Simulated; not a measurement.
# interstitial N in Si: molecular dynamics

The plan is to see whether the interstitial stays in its void or moves on. The start is relaxed first. Runs: 130 steps of 1 fs under a Nosé-Hoover thermostat at 900 K; 80 steps of 1 fs under a Nosé-Hoover thermostat at 1260 K. The host cell (diamond) has 16 atoms; the extra atom is the last.

Program: an electronic-structure code. Level of theory: DFT PBE, plane waves, PAW, scalar-relativistic, collinear spin. These are calculated values, not measurements.

## 1. The starting structure

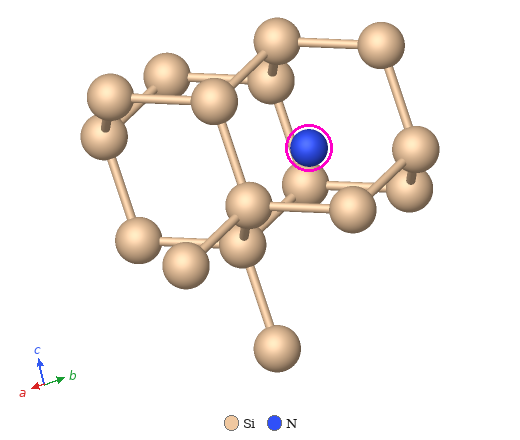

Start, viewed slightly off an axis; silicon light orange, nitrogen blue. Each atom of the cell is drawn once, at one copy chosen for all pictures, so bonds across the cell's faces may be missing. Ringed: N17.

Coordinates:

```xyz
17
Lattice="0.0000 5.4300 5.4300 5.4300 0.0000 5.4300 5.4300 5.4300 0.0000" Properties=species:S:1:pos:R:3 pbc="T T T"
Si    0.0000    0.0000    0.0000
Si    1.3575    1.3575    1.3575
Si    2.7150    2.7150    0.0000
Si    4.0725    4.0725    1.3575
Si    2.7150    0.0000    2.7150
Si    4.0725    1.3575    4.0725
Si    5.4300    2.7150    2.7150
Si    6.7875    4.0725    4.0725
Si    0.0000    2.7150    2.7150
Si    1.3575    4.0725    4.0725
Si    2.7150    5.4300    2.7150
Si    4.0725    6.7875    4.0725
Si    2.7150    2.7150    5.4300
Si    4.0725    4.0725    6.7875
Si    5.4300    5.4300    5.4300
Si    6.7875    6.7875    6.7875
N     5.3538    8.1809    5.4543
```

## 2. Preparing the start

input.yaml

```yaml
accuracy: low
crystal:
  lattice:
    - [0.0, 5.43, 5.43]
    - [5.43, 0.0, 5.43]
    - [5.43, 5.43, 0.0]
  atoms:
    - { symbol: Si, position: [0.0, 0.0, 0.0] }
    - { symbol: Si, position: [0.125, 0.125, 0.125] }
    - { symbol: Si, position: [0.0, 0.0, 0.5] }
    - { symbol: Si, position: [0.125, 0.125, 0.625] }
    - { symbol: Si, position: [0.0, 0.5, 0.0] }
    - { symbol: Si, position: [0.125, 0.625, 0.125] }
    - { symbol: Si, position: [0.0, 0.5, 0.5] }
    - { symbol: Si, position: [0.125, 0.625, 0.625] }
    - { symbol: Si, position: [0.5, 0.0, 0.0] }
    - { symbol: Si, position: [0.625, 0.125, 0.125] }
    - { symbol: Si, position: [0.5, 0.0, 0.5] }
    - { symbol: Si, position: [0.625, 0.125, 0.625] }
    - { symbol: Si, position: [0.5, 0.5, 0.0] }
    - { symbol: Si, position: [0.625, 0.625, 0.125] }
    - { symbol: Si, position: [0.5, 0.5, 0.5] }
    - { symbol: Si, position: [0.625, 0.625, 0.625] }
    - { symbol: "N", position: [0.7625633, 0.2419164, 0.7440457], spin: 1.0 }
magnetization:
  spin_polarized: true
basis:
  ecutwfc: 420.0
kpoints:
  mp_grid: { grid: [2, 2, 2] }
hamiltonian:
  xc: pbe
  pseudopotentials: { kind: paw, paw: { folder: soft_1 } }
scf:
  occupations: { method: fermi_dirac, width: 0.02 }
  lower_state_search: "off"
relax:
  f_tol: 0.08
  max_steps: 25
  adjacent_minimum: "off"
```

Launch:

```sh
$ dft run input.yaml --threads 1 --pin off --max-ram 3072MiB --backend cpu --events-out ev --progress --plain --runs-dir out
```

What it wrote, shortened:

```text
Warning: RAYON_NUM_THREADS=1 ignored (pool sized by the plan → 1); use --threads N
[...]
Pseudopotentials: kind: paw
Pseudopotential: Si, paw, valence charge 4, recommended cutoff 420 eV (normal), <dir>
Pseudopotential: N, paw, valence charge 5, recommended cutoff 420 eV (normal), <dir>
Functional definition: PBE
[...]
Crystal: 17 atoms, lattice volume = 320.206 Å³
Basis set: ecut = 420 eV, 6231 PW (Γ), exchange–correlation on 108×108×108 points (8 copies of the dense FFT grid, shifted against one another)
Bands: 52, of which v1, the nominal top of the filled ones, is band 35 counted from 1 (34 counted from 0)
Symmetry: 1 space group operations
Space group: P1 (ITA 1), of the structure as read, at distance tolerance 6.8e-5 Å
Magnetic group: BNS 1.1 (UNI 1), of the structure as read, at distance tolerance 6.8e-5 Å
k-points: 8
[...]
relax step   1: F+E_penalty+E_count = -10551.41089218 eV  Δ(F+E_penalty+E_count) = +0.000e0 eV  max|allowed force component| = 6.665e-1 eV/Å  Δτ_max = 0.0000 Å  (15 SCF iters, dr2 threshold 1.00e-4 eV, accepted)
[...]
WARN: the starting moments were not kept: the SCF closed with an absolute magnetisation of 3.5e-3 μB, where they sum to 1 μB in size (1 site). That is at most 0.1 of that sum. Measured as dr2_m measures the in/out step, that magnetisation stands 2.2e-6 eV from none, at or under the [...]
relax step   4: F+E_penalty+E_count = -10552.40099469 eV  Δ(F+E_penalty+E_count) = -4.938e-1 eV  max|allowed force component| = 2.255e0 eV/Å  Δτ_max = 0.1950 Å  (11 SCF iters, dr2 threshold 1.00e-4 eV, accepted)
[...]
relax step   5: F+E_penalty+E_count = -10552.98048592 eV  Δ(F+E_penalty+E_count) = -5.795e-1 eV  max|allowed force component| = 2.331e0 eV/Å  Δτ_max = 0.1979 Å  (11 SCF iters, dr2 threshold 1.00e-4 eV, accepted)
[...]
```

## 3. More of the same log: start relaxed

The log, continued:

```text
spin=Collinear: Resta preconditioning applied to the charge; magnetization (m = ρ↑ − ρ↓) channel mixes plain (no charge-response kernel on spin).
preconditioner: auto → Kerker (q_TF=auto, 2.112 Å⁻¹)  [metal: Δε(μ)=0.005 eV  Ē_g=8.301 eV  σ=0.020 eV  W_gap=0.06  n_scr=58 (ndim 8)  ℏωp=17.2 eV  f_vac=0.000  D(μ)=7.18/eV (n_scr^D=58)]
spin=Collinear: Kerker preconditioning applied to the charge; magnetization (m = ρ↑ − ρ↓) channel mixes plain (no charge-response kernel on spin).
the starting moments were not kept: the SCF closed with an absolute magnetisation of 4.5e-3 μB, where they sum to 1 μB in size (1 site). That is at most 0.1 of that sum. Measured as dr2_m measures the in/out step, that magnetisation stands 2.9e-6 eV from none, at or under the dr2_threshold of 1.0e-4 eV: it is no larger than a step whose dr2_m would equal this threshold.
relax step   6: F+E_penalty+E_count = -10553.41947940 eV  Δ(F+E_penalty+E_count) = -4.390e-1 eV  max|allowed force component| = 1.119e0 eV/Å  Δτ_max = 0.1963 Å  (10 SCF iters, dr2 threshold 1.00e-4 eV, accepted)
preconditioner: auto → Kerker (q_TF=auto, 2.112 Å⁻¹)  [metal: Δε(μ)=0.002 eV  Ē_g=8.314 eV  σ=0.020 eV  W_gap=0.03  n_scr=58 (ndim 8)  ℏωp=17.2 eV  f_vac=0.000  D(μ)=7.09/eV (n_scr^D=50)]
spin=Collinear: Kerker preconditioning applied to the charge; magnetization (m = ρ↑ − ρ↓) channel mixes plain (no charge-response kernel on spin).
relax step   7: F+E_penalty+E_count = -10553.71567432 eV  Δ(F+E_penalty+E_count) = -2.962e-1 eV  max|allowed force component| = 5.479e-1 eV/Å  Δτ_max = 0.1995 Å  (14 SCF iters, dr2 threshold 1.00e-4 eV, accepted)
preconditioner: auto → Kerker (q_TF=auto, 2.112 Å⁻¹)  [metal: Δε(μ)=0.038 eV  Ē_g=8.351 eV  σ=0.020 eV  W_gap=0.39  n_scr=58 (ndim 8)  ℏωp=17.2 eV  f_vac=0.000  D(μ)=6.47/eV (n_scr^D=26)]
spin=Collinear: Kerker preconditioning applied to the charge; magnetization (m = ρ↑ − ρ↓) channel mixes plain (no charge-response kernel on spin).
relax step   8: F+E_penalty+E_count = -10553.87429635 eV  Δ(F+E_penalty+E_count) = -1.586e-1 eV  max|allowed force component| = 5.861e-1 eV/Å  Δτ_max = 0.2000 Å  (17 SCF iters, dr2 threshold 6.91e-5 eV, accepted)
preconditioner: auto → Resta (q_TF=auto, 2.112 Å⁻¹)  ε∞=5.3  [insulator: Δε(μ)=0.073 eV  Ē_g=8.333 eV  σ=0.020 eV  W_gap=0.72  n_scr=58 (ndim 8)  ℏωp=17.2 eV  f_vac=0.000  D(μ)=1.88/eV (n_scr^D=8)  ε∞_Penn≈5.3]
spin=Collinear: Resta preconditioning applied to the charge; magnetization (m = ρ↑ − ρ↓) channel mixes plain (no charge-response kernel on spin).
the starting moments were not kept: the SCF closed with an absolute magnetisation of 4.9e-4 μB, where they sum to 1 μB in size (1 site). That is at most 0.1 of that sum. Measured as dr2_m measures the in/out step, that magnetisation stands 1.4e-8 eV from none, at or under the dr2_threshold of 8.2e-5 eV: it is no larger than a step whose dr2_m would equal this threshold.
relax step   9: F+E_penalty+E_count = -10553.98309700 eV  Δ(F+E_penalty+E_count) = -1.088e-1 eV  max|allowed force component| = 4.700e-1 eV/Å  Δτ_max = 0.1949 Å  (10 SCF iters, dr2 threshold 8.24e-5 eV, accepted)
preconditioner: auto → Resta (q_TF=auto, 2.112 Å⁻¹)  ε∞=5.3  [insulator: Δε(μ)=0.050 eV  Ē_g=8.326 eV  σ=0.020 eV  W_gap=0.55  n_scr=58 (ndim 8)  ℏωp=17.2 eV  f_vac=0.000  D(μ)=4.47/eV (n_scr^D=14)  ε∞_Penn≈5.3]
spin=Collinear: Resta preconditioning applied to the charge; magnetization (m = ρ↑ − ρ↓) channel mixes plain (no charge-response kernel on spin).
the starting moments were not kept: the SCF closed with an absolute magnetisation of 4.0e-3 μB, where they sum to 1 μB in size (1 site). That is at most 0.1 of that sum. Measured as dr2_m measures the in/out step, that magnetisation stands 9.3e-7 eV from none, at or under the dr2_threshold of 1.0e-4 eV: it is no larger than a step whose dr2_m would equal this threshold.
relax step  10: F+E_penalty+E_count = -10554.03249206 eV  Δ(F+E_penalty+E_count) = -4.940e-2 eV  max|allowed force component| = 4.882e-1 eV/Å  Δτ_max = 0.1937 Å  (7 SCF iters, dr2 threshold 1.00e-4 eV, accepted)
preconditioner: auto → Resta (q_TF=auto, 2.112 Å⁻¹)  ε∞=5.3  [insulator: Δε(μ)=0.063 eV  Ē_g=8.334 eV  σ=0.020 eV  W_gap=0.65  n_scr=58 (ndim 8)  ℏωp=17.2 eV  f_vac=0.000  D(μ)=3.58/eV (n_scr^D=14)  ε∞_Penn≈5.3]
spin=Collinear: Resta preconditioning applied to the charge; magnetization (m = ρ↑ − ρ↓) channel mixes plain (no charge-response kernel on spin).
the starting moments were not kept: the SCF closed with an absolute magnetisation of 1.3e-3 μB, where they sum to 1 μB in size (1 site). That is at most 0.1 of that sum. Measured as dr2_m measures the in/out step, that magnetisation stands 1.1e-7 eV from none, at or under the dr2_threshold of 1.0e-4 eV: it is no larger than a step whose dr2_m would equal this threshold.
relax step  11: F+E_penalty+E_count = -10554.04716567 eV  Δ(F+E_penalty+E_count) = -1.467e-2 eV  max|allowed force component| = 3.932e-1 eV/Å  Δτ_max = 0.1177 Å  (7 SCF iters, dr2 threshold 1.00e-4 eV, accepted)
preconditioner: auto → Resta (q_TF=auto, 2.112 Å⁻¹)  ε∞=5.3  [insulator: Δε(μ)=0.069 eV  Ē_g=8.320 eV  σ=0.020 eV  W_gap=0.70  n_scr=58 (ndim 8)  ℏωp=17.2 eV  f_vac=0.000  D(μ)=3.53/eV (n_scr^D=14)  ε∞_Penn≈5.3]
spin=Collinear: Resta preconditioning applied to the charge; magnetization (m = ρ↑ − ρ↓) channel mixes plain (no charge-response kernel on spin).
preconditioner: auto → Kerker (q_TF=auto, 2.112 Å⁻¹)  [metal: Δε(μ)=0.044 eV  Ē_g=8.329 eV  σ=0.020 eV  W_gap=0.50  n_scr=58 (ndim 8)  ℏωp=17.2 eV  f_vac=0.000  D(μ)=5.03/eV (n_scr^D=26)]
spin=Collinear: Kerker preconditioning applied to the charge; magnetization (m = ρ↑ − ρ↓) channel mixes plain (no charge-response kernel on spin).
the starting moments were not kept: the SCF closed with an absolute magnetisation of 6.8e-4 μB, where they sum to 1 μB in size (1 site). That is at most 0.1 of that sum. Measured as dr2_m measures the in/out step, that magnetisation stands 2.1e-8 eV from none, at or under the dr2_threshold of 1.0e-4 eV: it is no larger than a step whose dr2_m would equal this threshold.
relax step  12: F+E_penalty+E_count = -10554.13955164 eV  Δ(F+E_penalty+E_count) = -9.239e-2 eV  max|allowed force component| = 2.343e-1 eV/Å  Δτ_max = 0.1779 Å  (6 SCF iters, dr2 threshold 1.00e-4 eV, accepted)
preconditioner: auto → Resta (q_TF=auto, 2.112 Å⁻¹)  ε∞=5.3  [insulator: Δε(μ)=0.093 eV  Ē_g=8.326 eV  σ=0.020 eV  W_gap=0.82  n_scr=58 (ndim 8)  ℏωp=17.2 eV  f_vac=0.000  D(μ)=2.09/eV (n_scr^D=8)  ε∞_Penn≈5.3]
spin=Collinear: Resta preconditioning applied to the charge; magnetization (m = ρ↑ − ρ↓) channel mixes plain (no charge-response kernel on spin).
the starting moments were not kept: the SCF closed with an absolute magnetisation of 4.3e-5 μB, where they sum to 1 μB in size (1 site). That is at most 0.1 of that sum. Measured as dr2_m measures the in/out step, that magnetisation stands 9.3e-11 eV from none, at or under the dr2_threshold of 2.0e-5 eV: it is no larger than a step whose dr2_m would equal this threshold.
relax step  13: F+E_penalty+E_count = -10554.15422790 eV  Δ(F+E_penalty+E_count) = -1.468e-2 eV  max|allowed force component| = 2.517e-1 eV/Å  Δτ_max = 0.1011 Å  (8 SCF iters, dr2 threshold 1.95e-5 eV, accepted)
preconditioner: auto → Kerker (q_TF=auto, 2.112 Å⁻¹)  [metal: Δε(μ)=0.031 eV  Ē_g=8.343 eV  σ=0.020 eV  W_gap=0.36  n_scr=58 (ndim 8)  ℏωp=17.2 eV  f_vac=0.000  D(μ)=6.83/eV (n_scr^D=50)]
spin=Collinear: Kerker preconditioning applied to the charge; magnetization (m = ρ↑ − ρ↓) channel mixes plain (no charge-response kernel on spin).
the starting moments were not kept: the SCF closed with an absolute magnetisation of 2.0e-4 μB, where they sum to 1 μB in size (1 site). That is at most 0.1 of that sum. Measured as dr2_m measures the in/out step, that magnetisation stands 1.6e-9 eV from none, at or under the dr2_threshold of 2.2e-5 eV: it is no larger than a step whose dr2_m would equal this threshold.
relax step  14: F+E_penalty+E_count = -10554.16096562 eV  Δ(F+E_penalty+E_count) = -6.738e-3 eV  max|allowed force component| = 1.633e-1 eV/Å  Δτ_max = 0.0671 Å  (7 SCF iters, dr2 threshold 2.25e-5 eV, accepted)
preconditioner: auto → Resta (q_TF=auto, 2.112 Å⁻¹)  ε∞=5.3  [insulator: Δε(μ)=0.109 eV  Ē_g=8.336 eV  σ=0.020 eV  W_gap=0.88  n_scr=58 (ndim 8)  ℏωp=17.2 eV  f_vac=0.000  D(μ)=1.79/eV (n_scr^D=8)  ε∞_Penn≈5.3]
spin=Collinear: Resta preconditioning applied to the charge; magnetization (m = ρ↑ − ρ↓) channel mixes plain (no charge-response kernel on spin).
the starting moments were not kept: the SCF closed with an absolute magnetisation of 4.4e-5 μB, where they sum to 1 μB in size (1 site). That is at most 0.1 of that sum. Measured as dr2_m measures the in/out step, that magnetisation stands 1.2e-10 eV from none, at or under the dr2_threshold of 1.1e-5 eV: it is no larger than a step whose dr2_m would equal this threshold.
relax step  15: F+E_penalty+E_count = -10554.16975410 eV  Δ(F+E_penalty+E_count) = -8.788e-3 eV  max|allowed force component| = 6.157e-2 eV/Å  Δτ_max = 0.0486 Å  (6 SCF iters, dr2 threshold 1.12e-5 eV, accepted)
preconditioner: auto → Resta (q_TF=auto, 2.112 Å⁻¹)  ε∞=5.3  [insulator: Δε(μ)=0.097 eV  Ē_g=8.336 eV  σ=0.020 eV  W_gap=0.84  n_scr=58 (ndim 8)  ℏωp=17.2 eV  f_vac=0.000  D(μ)=2.28/eV (n_scr^D=8)  ε∞_Penn≈5.3]
spin=Collinear: Resta preconditioning applied to the charge; magnetization (m = ρ↑ − ρ↓) channel mixes plain (no charge-response kernel on spin).
the starting moments were not kept: the SCF closed with an absolute magnetisation of 6.8e-6 μB, where they sum to 1 μB in size (1 site). That is at most 0.1 of that sum. Measured as dr2_m measures the in/out step, that magnetisation stands 1.9e-12 eV from none, at or under the dr2_threshold of 1.0e-7 eV: it is no larger than a step whose dr2_m would equal this threshold.
relax step  16: F+E_penalty+E_count = -10554.16975414 eV  Δ(F+E_penalty+E_count) = -4.129e-8 eV  max|allowed force component| = 6.158e-2 eV/Å  Δτ_max = 0.0000 Å  (3 SCF iters, accepted)
Magnetization: -0.0000 μB (34.5000 up, 34.5000 down)
Absolute magnetization: 0.0000 μB (∫|ρ↑−ρ↓|, with the PAW one-centre terms)
Spin contamination: 0.0000 ħ² per cell (⟨S²⟩ above its minimum at these occupations)
Per-site moments (μB) at R_I (Å): [(-1.0709324280002463e-8, 0.9502126299206484), (-8.756964056502913e-8, 0.9499261626922212), (-2.2228197473919437e-7, 0.7125636484333872), (-2.0281049124555216e-7, 0.7304386813969936), (1.3740939415563447e-8, 0.9665467009677583), (-3.525188815910116e-9, 0.9667611844281336), (-7.4063610315380976e-9, 0.9499538457430281), (-5.01461186651526e-8, 0.9511220859046854), (2.4444759186109173e-8, 0.9499261626922212), (-5.702921093911088e-9, 0.9660802629863496), (5.8013020361466596e-8, 0.966858369890025), (-1.2068340719508575e-8, 0.7479861805845222), (1.0861595133926125e-8, 0.9667611844281336), (-9.474422980061774e-9, 0.9665467009677583), (-1.227020036446192e-8, 0.9511220859046854), (4.2565721671319145e-9, 0.9658543380780847), (3.7488889557723957e-7, 0.7125636484333872)]
Free energy (F): -10554.169754 eV
[...]
Harris-Foulkes:  -10554.169754 eV  (|F-HF|=1.34e-8)
Internal energy: -10554.166128 eV  (E = F + TS)
E sigma→0 (E₀):  -10554.167941 eV
Entropy (-TS):   -0.003626 eV (-0.213 meV/atom)
Fermi energy:    6.590455 eV
--- Per-component energies (eV) ---
  E_band       = 77.044857
  E_kinetic    = 790.082086
  E_local      = -752.753284  (includes V_loc(G=0)·N_el)
  E_nonlocal   = 400.044501
  E_hartree    = 263.927190
  E_xc         = -964.531224
  E_vxc        = -841.701620  (∫ρ·V_xc dr)
  E_paw        = -8313.941308  (= ΣΔE_a)
  E_vpaw       = -46.479348  (= ΣTr[D̂ρ^β])
  E_aug_tail   = 0.001461  (compensation charges beyond the density's cutoff)
  E_ewald      = -1976.995551
  E_smearing   = -0.003626  (= −TS)
  E_closure    = 0.000000  (closes the sum)
  Σ components = -10554.169754   (vs F -10554.169754, Δ=0.00e0)
--- Forces (eV/Å), atoms counted from 1 ---
  atom   1  Si    -0.03064145    -0.01128499     0.00938616
  atom   2  Si     0.00454124     0.00819628    -0.01002719
  atom   3  Si     0.04647263     0.03149122     0.01809246
  atom   4  Si    -0.01808627     0.01875902    -0.01739692
  atom   5  Si     0.01389175    -0.00417208     0.00053668
  atom   6  Si    -0.00104603     0.00032693     0.01797890
  atom   7  Si    -0.02915478     0.00703248    -0.03101699
  atom   8  Si    -0.00894292     0.00569124    -0.00022095
  atom   9  Si    -0.01089861     0.01229274     0.01042213
  atom  10  Si     0.00117778     0.00470943    -0.00769984
  atom  11  Si     0.03450972    -0.00264110    -0.00216721
  atom  12  Si    -0.02010402     0.00271706    -0.01202061
  atom  13  Si     0.00396555    -0.00111003    -0.00353748
  atom  14  Si     0.00830278    -0.00604215    -0.00386452
  atom  15  Si    -0.01422127     0.01493965     0.00867660
  atom  16  Si     0.01274274    -0.01931444     0.00852786
  atom  17  N      0.00750499    -0.06157768     0.01434111
  max |Σ_I F_I| component: 1.38e-5 eV/Å
--- Relaxed structure (16 steps of the walk, 16 accepted, 0 SCFs on fresh bases) ---
  F+E_penalty+E_count = -10554.16975414 eV   max|allowed force component| = 6.158e-2 eV/Å
  atoms:
    - { symbol: Si, position: [-0.014260250432595654, 0.012956763802007313, 0.00975227228998274] }
    - { symbol: Si, position: [0.1331341028999527, 0.142352918526222, 0.09980921483127858] }
    - { symbol: Si, position: [-0.01910433361535705, -0.051786304355618186, 0.4461153757427958] }
    - { symbol: Si, position: [0.08355607864469883, 0.14139016671335602, 0.6433391960959144] }
    - { symbol: Si, position: [-0.009144754323025805, 0.5149542367942122, 0.008524087894737742] }
    - { symbol: Si, position: [0.11579498070494398, 0.6377926606488291, 0.13497506117062713] }
    - { symbol: Si, position: [-0.013472084338686435, 0.5077134581960534, 0.5097674325794002] }
    - { symbol: Si, position: [0.13486624546233206, 0.5998305413171731, 0.636137427310115] }
    - { symbol: Si, position: [0.49710481095840214, 0.010827395879619617, 0.022765451835533523] }
    - { symbol: Si, position: [0.613054870702934, 0.13907226327161382, 0.15341909323639208] }
    - { symbol: Si, position: [0.48225227447821, 0.02459623459609145, 0.5271860712586718] }
    - { symbol: Si, position: [0.630608148787273, 0.14955432180304878, 0.6518189365141207] }
    - { symbol: Si, position: [0.4895647400258484, 0.5133893581637737, 0.013351995135329475] }
    - { symbol: Si, position: [0.6171619348494073, 0.6374650951425025, 0.1358466013807723] }
    - { symbol: Si, position: [0.499361652631961, 0.5205160648551056, 0.5093642069488024] }
    - { symbol: Si, position: [0.614068083533927, 0.6510194343384019, 0.638879799568538] }
    - { symbol: N, position: [0.9080167990297738, 0.0902717903076089, 0.6029934762069883] }
```

It took 6.2 min on 1 thread of Arm Neoverse V1, shared host; peak memory 0.66 GiB.

The steps of the relaxation:

| step | energy from step 1 (eV/cell) | largest force component (eV/Å) |
| --- | --- | --- |
| 1 | 0.0000 | 0.6665 |
| 2 | -0.1538 | 0.5375 |
| 3 | -0.4963 | 1.4237 |
| 4 | -0.9901 | 2.2551 |
| 5 | -1.5696 | 2.3313 |
| 6 | -2.0086 | 1.1188 |
| 7 | -2.3048 | 0.5479 |
| 8 | -2.4634 | 0.5861 |
| 9 | -2.5722 | 0.4700 |
| 10 | -2.6216 | 0.4882 |
| 11 | -2.6363 | 0.3932 |
| 12 | -2.7287 | 0.2343 |
| 13 | -2.7433 | 0.2517 |
| 14 | -2.7501 | 0.1633 |
| 15 | -2.7589 | 0.0616 |
| 16 | -2.7589 | 0.0616 |

Step 1 is the start. Step 16 solves the same geometry again.

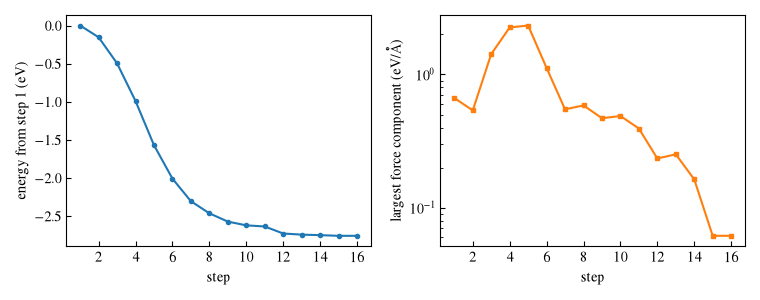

How energy and force went from step to step.

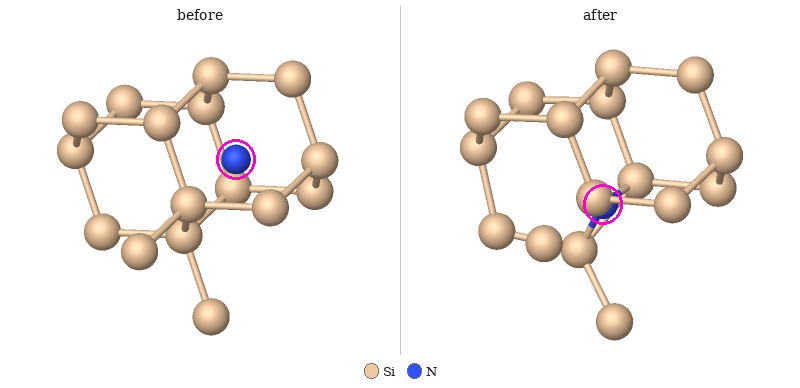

The structure before (left) and after (right), drawn at the same scale. Each atom of the cell is drawn once, at one copy chosen for all pictures, so bonds across the cell's faces may be missing.

Largest move: N17, 1.59 Å.

(Continued in part 2 of 3.)
